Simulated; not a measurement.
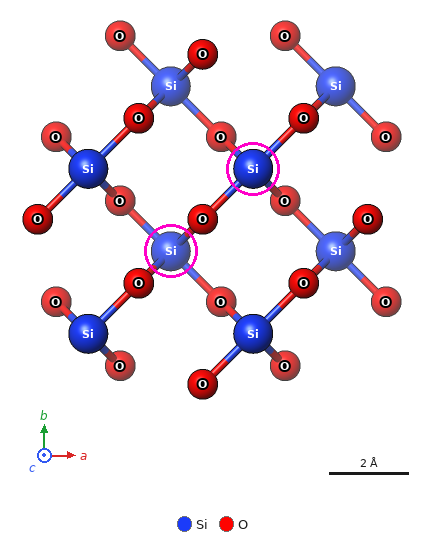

Perfect SiO2. The picture is a ball-and-stick view of the atoms within 5.2 Å of one point, in a slice 3.4 Å thick across the line of sight, seen along the c axis.

Level of theory: DFT, PBEsol, PAW, plane waves. Set-up: plane-wave cutoff 420 eV; k-point mesh 1 × 1 × 1; mesh shifted by (0.25, 0.25, 0.25); collinear spin. Fermi-Dirac smearing of 0.01 eV. The axes drawn are those of the host's conventional cell.

Two silicon atoms are replaced by cadmium, the two sites 3.3 Å apart at the ringed places, in charge state 0. The supercell has 72 sites, and the atoms are relaxed at the host's cell.

Q: Predict the relaxed surroundings of the defect.

A: One site: in the host the Si atom has 6 O at 1.77 to 1.82 Å; the Cd atom ends with 6 O at 1.99 to 2.02 Å. The other site: in the host the Si atom has 6 O at 1.77 to 1.82 Å; the Cd atom ends with 6 O at 1.90 to 2.07 Å. Of the host's atoms, an oxygen atom moves furthest from its site, by 0.32 Å. The Cd atom itself moves about 0.16 Å from where it was put, the exact value depending on how a shift of the host is counted. The cell ends without a net magnetic moment.

The relaxed defect, seen from the same direction:

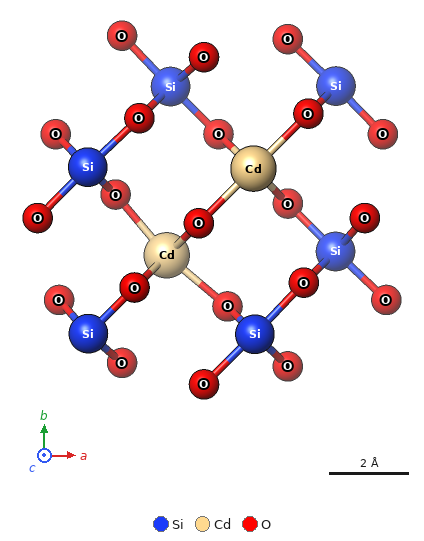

Limits of the set-up: the periodic images lie only 8.0 Å apart, so the values are limited by the cell's size.

A run of the PBEsol relaxation behind this (72 atoms in its input) needed 7.6 s of wall time on one NVIDIA GB200 GPU, with 8 threads of Arm Neoverse V2. Command: `dft run in.yaml --threads 8 --pin off --max-ram 118750MiB --runs-dir r --events-out ev --progress --plain --backend cuda --devices 0, --max-vram 170GiB`. The machine was shared with other jobs. The program was a development build.
